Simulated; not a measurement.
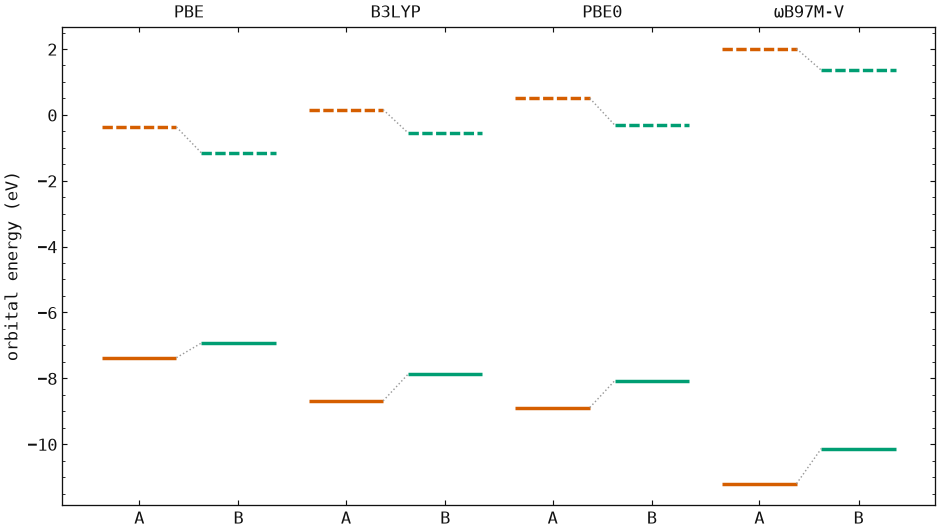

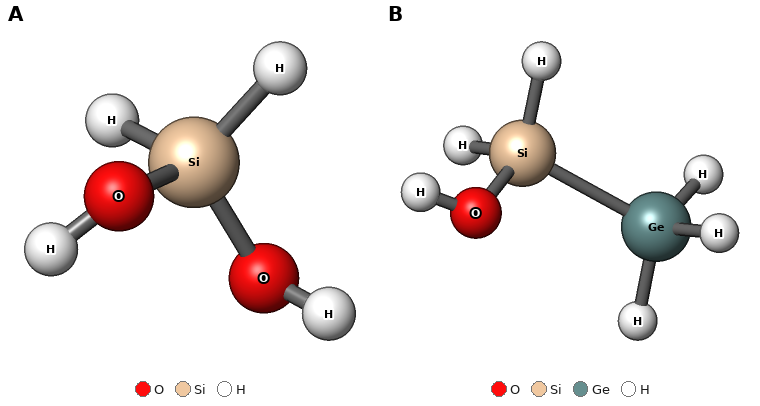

One change: A, SiH₄O₂ (SMILES O[SiH2]O), becomes B, GeSiH₆O (SMILES O[SiH2][GeH3]). OH on Si is replaced by GeH₃. HOMO (solid) and LUMO (dashed) computed in def2-TZVPP at PBE0-D4/def2-TZVP geometries, both minima by their frequencies, gas phase. Empty levels above zero depend strongly on the basis.

What does the change do to HOMO and LUMO?

PBE: the HOMO rises by 0.44 eV, the LUMO falls by 0.78 eV, and the separation goes from 7.01 to 5.78 eV. B3LYP: the HOMO rises by 0.81 eV, the LUMO falls by 0.70 eV, and the separation goes from 8.85 to 7.34 eV. PBE0: the HOMO rises by 0.81 eV, the LUMO falls by 0.81 eV, and the separation goes from 9.39 to 7.77 eV. ωB97M-V: the HOMO rises by 1.07 eV, the LUMO falls by 0.65 eV, and the separation goes from 13.21 to 11.49 eV.

Do the functionals agree on the effect?

They agree on the direction for both levels; the HOMO shift lies between 0.44 and 1.07 eV and the LUMO shift between −0.81 and −0.65 eV, while the separations themselves differ by up to 6.2 eV between functionals.
